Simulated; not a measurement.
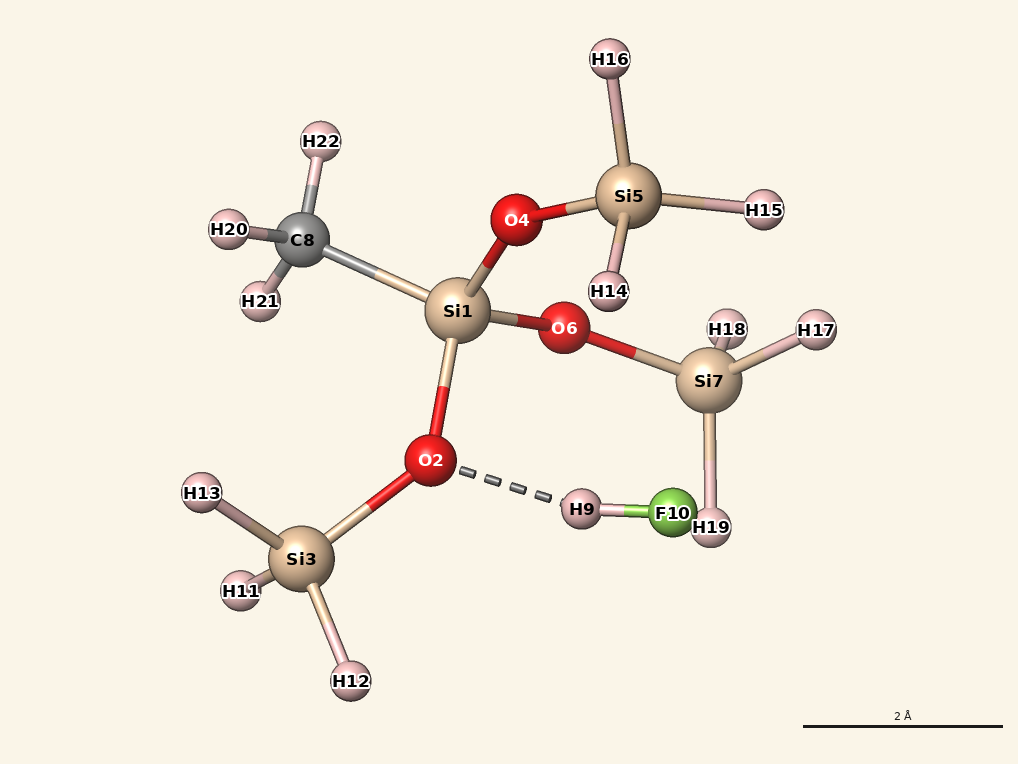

Broken lines mark hydrogen bonds. The geometry was computed by an optimisation with PBE0-D4/def2-TZVP.

Give donor, acceptor, H···A distance and D–H···A angle of each hydrogen bond.

```json
{"D–H···A": "F10–H9···O2", "D–H (Å)": "0.94", "H···A (Å)": "1.69", "angle (°)": "164", "kind": "intermolecular"}
```

Cost: the PBE0-D4/def2-TZVP run behind this (22 atoms in its input) needed 75 s of wall time on one NVIDIA H100 GPU, with 5 threads of AMD EPYC 7R13. The host and GPU were shared, and the program was a development build.
